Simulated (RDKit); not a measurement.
# C4H7NO (3-methoxypropionitrile): levels of theory compared

Aim: a comparison of 3 runs (MMFF94, UFF, extended Hückel) of C4H7NO (3-methoxypropionitrile). 

The calculation is run with RDKit 2026.09.1.

1 further run of the same task is left out (set aside as unsound or not needed).

## 1. The structure to begin with

C4H7NO: 13 atoms, total charge 0, spin state singlet. SMILES: `COCCC#N`. Geometry: relaxed at PBE0-D4/def2-TZVP. This is one conformer, not always the lowest.

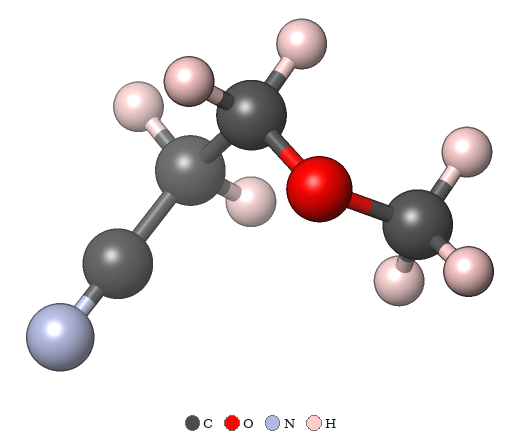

The structure, seen from a chosen angle (carbon dark grey, oxygen red, nitrogen light blue, hydrogen pink).

## 2. The energy at MMFF94 (run 1)

The input, mol.sdf:

```

     RDKit          3D

 13 12  0  0  0  0  0  0  0  0999 V2000
   -0.8647   -1.2515    0.9734 C   0  0  0  0  0  0  0  0  0  0  0  0
    0.3676   -0.5823    1.0360 O   0  0  0  0  0  0  0  0  0  0  0  0
    0.9153   -0.2673   -0.2071 C   0  0  0  0  0  0  0  0  0  0  0  0
    0.1690    0.8410   -0.9570 C   0  0  0  0  0  0  0  0  0  0  0  0
    0.1078    2.0841   -0.2076 C   0  0  0  0  0  0  0  0  0  0  0  0
    0.0644    3.0677    0.3852 N   0  0  0  0  0  0  0  0  0  0  0  0
   -1.6735   -0.6070    0.6075 H   0  0  0  0  0  0  0  0  0  0  0  0
   -0.8036   -2.1410    0.3311 H   0  0  0  0  0  0  0  0  0  0  0  0
   -1.1102   -1.5642    1.9877 H   0  0  0  0  0  0  0  0  0  0  0  0
    1.9415    0.0525   -0.0175 H   0  0  0  0  0  0  0  0  0  0  0  0
    0.9457   -1.1533   -0.8587 H   0  0  0  0  0  0  0  0  0  0  0  0
   -0.8505    0.5301   -1.2002 H   0  0  0  0  0  0  0  0  0  0  0  0
    0.6764    1.0299   -1.9076 H   0  0  0  0  0  0  0  0  0  0  0  0
  2  1  1  0
  3  2  1  0
  4  3  1  0
  5  4  1  0
  6  5  3  0
  7  1  1  0
  8  1  1  0
  9  1  1  0
 10  3  1  0
 11  3  1  0
 12  4  1  0
 13  4  1  0
M  END
$$$$
```

The input, job.py:

```python
import json
import numpy as np
from rdkit import Chem
from rdkit.Chem import AllChem

m = Chem.MolFromMolFile("mol.sdf", removeHs=False)
symbols = [a.GetSymbol() for a in m.GetAtoms()]
start = m.GetConformer().GetPositions().copy()

props = AllChem.MMFFGetMoleculeProperties(m, mmffVariant="MMFF94")
ff = AllChem.MMFFGetMoleculeForceField(m, props)
e = ff.CalcEnergy()
g = np.array(ff.CalcGrad()).reshape(-1, 3)
print(f"MMFF94 energy {e:.5f} kcal/mol, gradient norm {np.linalg.norm(g):.4f} kcal/mol/angstrom")
print("atom  type  charge   gradient")
for i, a in enumerate(symbols):
    print(f"{a:<2}{i + 1:<3} {props.GetMMFFAtomType(i):4d} {props.GetMMFFPartialCharge(i):8.4f}  " + " ".join(f"{c:9.4f}" for c in g[i]))
names = ["Bond", "Angle", "StretchBend", "Oop", "Torsion", "VdW", "Ele"]
terms = []
for name in names:
    for other in names:
        getattr(props, f"SetMMFF{other}Term")(other == name)
    terms.append(AllChem.MMFFGetMoleculeForceField(m, props).CalcEnergy())
    print(f"{name:<12} {terms[-1]:11.5f} kcal/mol")
json.dump(dict(symbols=symbols, start=start.tolist(), energy=e, gradient=g.tolist(), charges_other=[props.GetMMFFPartialCharge(i) for i in range(len(symbols))], atom_types=[str(props.GetMMFFAtomType(i)) for i in range(len(symbols))], energy_term_names=names, energy_terms=terms), open("results.json", "w"))
```

On the command line:

```
$ python job.py
```

Output:

```text
MMFF94 energy 10.59004 kcal/mol, gradient norm 48.4492 kcal/mol/angstrom
atom  type  charge   gradient
C 1      1   0.2800    10.0626    8.3642    2.6216
O 2      6  -0.5600     2.4417    1.1022  -15.7701
C 3      1   0.2800    -2.6593  -10.4785   22.5908
C 4      1   0.2000     0.3132    4.5285    4.7327
C 5      4   0.3571    -4.6410   17.2788    4.5943
N 6     42  -0.5571     1.7257  -25.1383  -12.6362
H 7      5   0.0000    -2.9352   -1.0678   -1.8482
H 8      5   0.0000    -0.5731   -1.0914   -3.1642
H 9      5   0.0000     3.3683    2.3827   -1.3822
H 10     5   0.0000    -3.6109    0.0861    2.6397
H 11     5   0.0000    -3.6180    0.2756   -4.3383
H 12     5   0.0000     0.7568    2.3082    0.1452
H 13     5   0.0000    -0.6308    1.4500    1.8148
Bond             0.65338 kcal/mol
Angle            3.29631 kcal/mol
StretchBend     -0.40026 kcal/mol
Oop              0.00000 kcal/mol
Torsion          0.42127 kcal/mol
VdW              4.72460 kcal/mol
Ele              1.89474 kcal/mol
```

Wall time 0.16 s (1 thread of Arm Neoverse V2, shared host).

## 3. The energy at UFF (run 2)

The input, mol.xyz:

```xyz
13

C     -0.864700    -1.251500     0.973400
O      0.367600    -0.582300     1.036000
C      0.915300    -0.267300    -0.207100
C      0.169000     0.841000    -0.957000
C      0.107800     2.084100    -0.207600
N      0.064400     3.067700     0.385200
H     -1.673500    -0.607000     0.607500
H     -0.803600    -2.141000     0.331100
H     -1.110200    -1.564200     1.987700
H      1.941500     0.052500    -0.017500
H      0.945700    -1.153300    -0.858700
H     -0.850500     0.530100    -1.200200
H      0.676400     1.029900    -1.907600
```

The input, job.py:

```python
# UFF energy with RDKit
import json
import numpy as np
from rdkit import Chem
from rdkit.Chem import AllChem
from rdkit.Chem import rdDetermineBonds

mol = Chem.MolFromXYZFile("mol.xyz")
rdDetermineBonds.DetermineBonds(mol, charge=0)
print("perceived SMILES:", Chem.MolToSmiles(Chem.RemoveHs(mol)))
symbols = [a.GetSymbol() for a in mol.GetAtoms()]
start = mol.GetConformer().GetPositions().copy()

ff = AllChem.UFFGetMoleculeForceField(mol)
e = ff.CalcEnergy()
g = np.array(ff.CalcGrad()).reshape(-1, 3)
print(f"UFF energy {e:.5f} kcal/mol, gradient norm {np.linalg.norm(g):.4f} kcal/mol/angstrom")
json.dump(dict(symbols=symbols, start=start.tolist(), energy=e, gradient=g.tolist()), open("results.json", "w"))
```

On the command line:

```
$ python job.py
```

Output:

```text
perceived SMILES: COCCC#N
UFF energy 11.03770 kcal/mol, gradient norm 61.8404 kcal/mol/angstrom
```

It took 0.16 s on 1 thread of Arm Neoverse V2, shared host.

## 4. The charge distribution at extended Hückel (run 3)

mol.xyz is that of step 3.

The input, job.py:

```python
# eht eht with RDKit
import json
import numpy as np
from rdkit import Chem
from rdkit.Chem import AllChem
from rdkit.Chem import rdDetermineBonds
from rdkit.Chem import rdEHTTools

mol = Chem.MolFromXYZFile("mol.xyz")
symbols = [a.GetSymbol() for a in mol.GetAtoms()]
start = mol.GetConformer().GetPositions().copy()

ok, res = rdEHTTools.RunMol(mol, keepOverlapAndHamiltonianMatrices=True)
if not ok:
    raise RuntimeError("the extended Hueckel run failed")
eps = np.array(res.GetOrbitalEnergies())
nel = res.numElectrons
homo = (nel + 1) // 2 - 1
print(f"{res.numOrbitals} orbitals, {nel} valence electrons, sum of one-electron energies {res.totalEnergy:.4f} eV")
for i in range(max(0, homo - 5), min(len(eps), homo + 6)):
    print(f"{i + 1:4d} {eps[i]:10.4f} eV", "(HOMO)" if i == homo else "(LUMO)" if i == homo + 1 else "")
q = np.array(res.GetAtomicCharges())
print("Mulliken charges:", " ".join(f"{a}{i + 1}={c:+.3f}" for i, (a, c) in enumerate(zip(symbols, q))))
op = res.GetReducedOverlapPopulationMatrix()
pairs = [(k, i, op[i * (i + 1) // 2 + k]) for i in range(len(symbols)) for k in range(i) if abs(op[i * (i + 1) // 2 + k]) > 0.1]
print("reduced overlap populations above 0.1")
for k, i, p in pairs:
    print(f"  {symbols[k]}{k + 1}-{symbols[i]}{i + 1} {p:7.3f}")
json.dump(dict(symbols=symbols, start=start.tolist(), energy=res.totalEnergy * 23.060548, homo=eps[homo], lumo=eps[homo + 1] if homo + 1 < len(eps) else None, orbital_energies=eps.round(4).tolist(), charges_mulliken=q.tolist(), bond_orders=[[k + 1, i + 1, round(p, 4)] for k, i, p in pairs], nel=nel), open("results.json", "w"))
```

On the command line:

```
$ python job.py
```

Output:

```text
31 orbitals, 34 valence electrons, sum of one-electron energies -635.6611 eV
  12   -14.7742 eV
  13   -14.5591 eV
  14   -14.4125 eV
  15   -14.2158 eV
  16   -13.6627 eV
  17   -13.3374 eV (HOMO)
  18    -7.7803 eV (LUMO)
  19    -7.6896 eV
  20    -0.9273 eV
  21     3.7484 eV
  22     4.4136 eV
Mulliken charges: C1=+0.369 O2=-0.807 C3=+0.459 C4=+0.046 C5=+0.801 N6=-0.995 H7=+0.013 H8=+0.010 H9=+0.010 H10=-0.001 H11=-0.001 H12=+0.047 H13=+0.049
reduced overlap populations above 0.1
  C1-O2   0.579
  O2-C3   0.585
  C3-C4   0.725
  C4-C5   0.880
  C5-N6   1.684
  C1-H7   0.787
  C1-H8   0.787
  C1-H9   0.795
  C3-H10   0.802
  C3-H11   0.792
  C4-H12   0.769
  C4-H13   0.768
```

Run time: 0.16 s. Hardware: 1 thread of Arm Neoverse V2, shared host.

Atomic charges (e):

```
atom  Mulliken
  C1    +0.369
  O2    -0.807
  C3    +0.459
  C4    +0.046
  C5    +0.801
  N6    -0.995
  H7    +0.013
  H8    +0.010
  H9    +0.010
 H10    -0.001
 H11    -0.001
 H12    +0.047
 H13    +0.049
```

## 5. Overview of the runs

```
run            level        task  energy (Eh)  largest force (eV/Å)  wall time
  1           MMFF94      energy     0.016876                 1.222     0.16 s
  2              UFF      energy     0.017590                 1.705     0.16 s
  3  extended Hückel  properties   -23.360115                     –     0.16 s
```

## 6. Summary of results

| quantity | value |
| --- | --- |
| run 3: sum of orbital energies | -23.36011 Eh |
| run 3: HOMO energy | -13.34 eV |
| run 3: LUMO energy | -7.78 eV |
| run 3: HOMO–LUMO gap | 5.56 eV |

In words: Force-field and semi-empirical energies have zeros of their own, so their totals don't compare. All runs together took 0.48 s, the longest 0.16 s.
